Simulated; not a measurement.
This input was run:

```
crystal:
  lattice:
    - [4.1118859377, 0.0, 0.0]
    - [0.0, 9.1944564724, 0.0]
    - [0.0, 0.0, 26.0333477669]
  atoms:
    - { symbol: Tl, position: [0.5, 0.7063116976, 0.294283158] }
    - { symbol: Sr, position: [0.0, 0.3896671719, 0.3234223175] }
    - { symbol: Tl, position: [0.5, 0.0840738793, 0.3559826084] }
    - { symbol: Sr, position: [0.0, 0.8022483945, 0.3966495584] }
    - { symbol: Tl, position: [0.5, 0.5035652749, 0.4250250309] }
    - { symbol: Sr, position: [0.0, 0.2047273468, 0.4657645359] }
    - { symbol: Tl, position: [0.5, 0.9000000262, 0.4999999438] }
    - { symbol: Sr, position: [0.0, 0.5952729044, 0.5342355799] }
    - { symbol: Tl, position: [0.5, 0.2964348727, 0.5749750421] }
    - { symbol: Sr, position: [0.0, -0.0022483874, 0.6033504042] }
    - { symbol: Tl, position: [0.5, 0.7159264363, 0.6440173628] }
    - { symbol: Sr, position: [0.0, 0.4103323388, 0.6765776959] }
    - { symbol: Tl, position: [0.5, 0.0936880442, 0.7057167622] }
basis:
  ecutwfc: 420
kpoints:
  mp_grid: { grid: [9, 4, 1] }
  band_path:
    path: [[0.5, 0, 0], [0, 0, 0], [0, 0.5, 0], [0.5, 0.5, 0], [0, 0, 0]]
    npoints: 12
hamiltonian:
  xc: pbe
scf:
  occupations: { method: gaussian, width: 0.1 }
  n_extra_bands: 32
output:
  forces: true
  eigenvalues: true
  populations: true
  fatbands: true
efield:
  axis: 3
  dipole_correction: true
  ramp_width: 0.04
```

Launched with:
```bash
dft run input.yaml --threads 4 --pin off --max-ram 10240MiB --backend cpu --events-out ev --progress --plain --runs-dir out
```

What does the potential across the slab give for the work function?

The work function is 3.38 eV, the same on both faces. The two vacuum levels agree, so the slab has no net dipole along its normal. The outermost atoms are 10.7 Å apart, which leaves 15.3 Å of vacuum in a cell 26.0 Å high.

Spin-orbit coupling is left out, which matters for Tl.

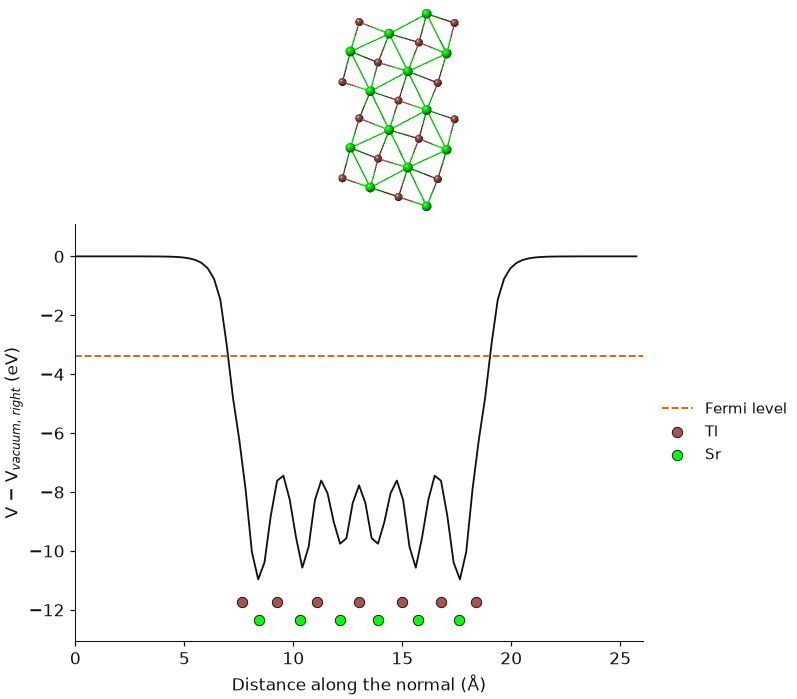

Plane-averaged electrostatic potential energy of an electron across the slab; circles at the bottom mark the heights of the atoms. The structure is drawn too.

The PBE single point behind this (13 atoms in its input) took 4.2 min (wall time) on 4 threads of Intel Xeon at 2.7 GHz, with a peak memory of 4.6 GiB. The host was shared with other jobs. The program was a development build.
